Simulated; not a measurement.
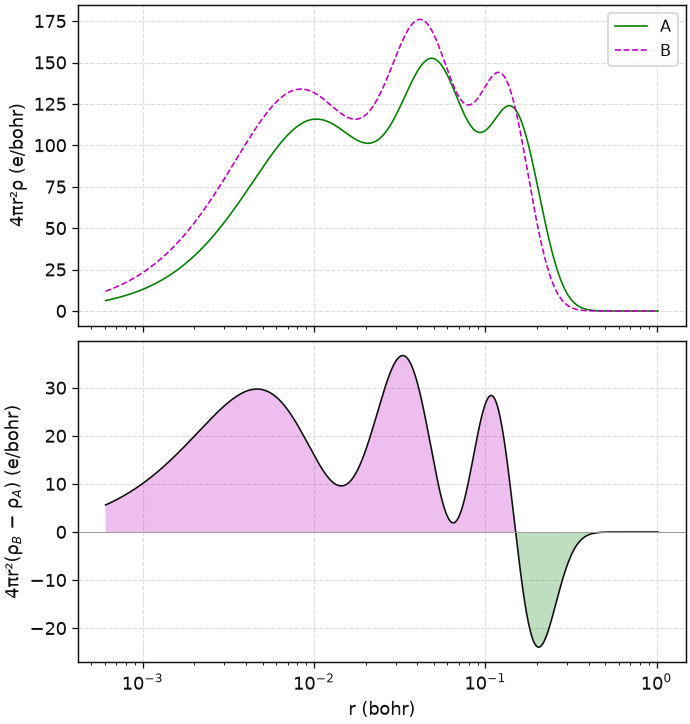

Two nuclei with the same 27 electrons, [Ar] 3d9 (high spin), were computed: Bi⁵⁶⁺; Np⁶⁶⁺. Computed with the in-house radial solver: scalar-relativistic Kohn-Sham, SCAN, spin-polarised, spherical densities, finite nucleus.

The plot shows both radial densities and the radial density of run B less that of run A; on the logarithmic r axis, areas aren't charges.

Assign A and B and describe the change of the density.

Answer. A is Bi⁵⁶⁺; B is Np⁶⁶⁺. B holds 2.7 electrons more than A where the difference is positive (most at r = 0.033 bohr) and 2.7 electrons fewer where it is negative (most at r = 0.20 bohr), with no net change. The larger nuclear charge draws every shell in.

Time and hardware: two timed runs behind this took 0.14 s of wall time each, on one thread (processor not recorded).
